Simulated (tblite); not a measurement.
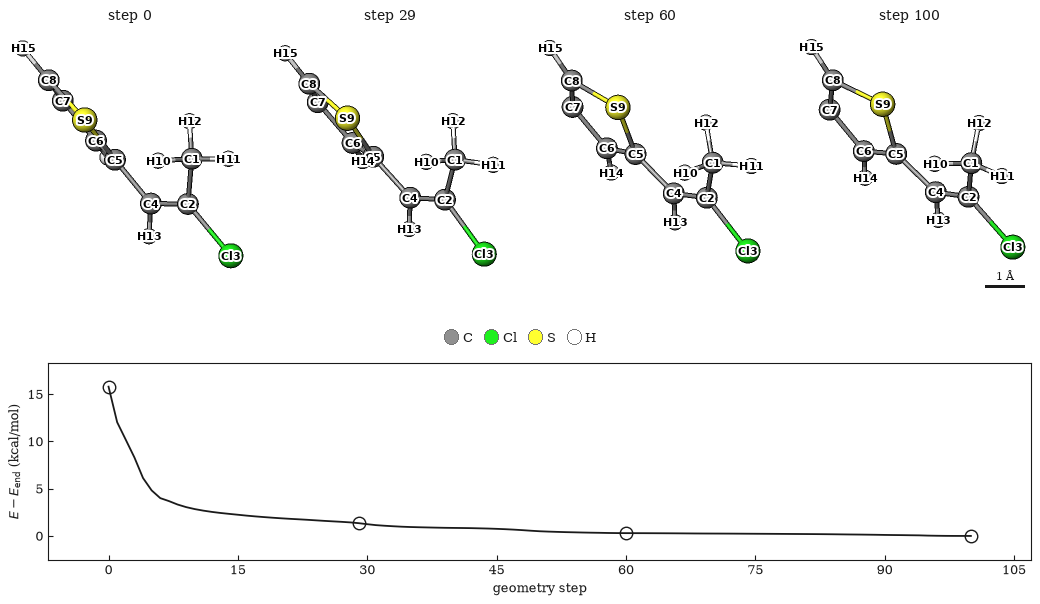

Frames of a relaxation of C7H6ClS (multiplicity 2), marked on the history of the run. Style: ball-and-stick. Shown from a free direction.

Theory: GFN2-xTB geometry optimisation, gas phase (tblite 0.8.0). 

Question: Describe the path.

Answer: The atom that moves furthest after the best rigid fit is H14 (0.79 Å). Largest moves by element: H 0.79 Å, S 0.70 Å, C 0.43 Å, Cl 0.29 Å. Near-neighbour distances that change, for instance: C5–S9 1.840 → 1.750 Å, C8–S9 1.843 → 1.760 Å, C6–C7 1.343 → 1.391 Å, C6–H14 1.121 → 1.073 Å. Bond angles that change, for instance: S9–C8–H15 129.6° → 119.0°, C1–C2–C4 118.6° → 127.0°, C5–C4–H13 120.8° → 113.9°. Among other motions, torsion angles change about C4–C5 by about 35°. The energy falls by 15.8 kcal/mol in 100 geometry steps. The run took 0.69 s on 1 thread of Arm Neoverse V2 (shared host). From step 0 to 29: H10 moves most (0.34 Å), energy −14.4 kcal/mol. From step 29 to 60: H14 moves most (0.43 Å), energy −1.06 kcal/mol. From step 60 to 100: H11 moves most (0.44 Å), energy −0.30 kcal/mol.
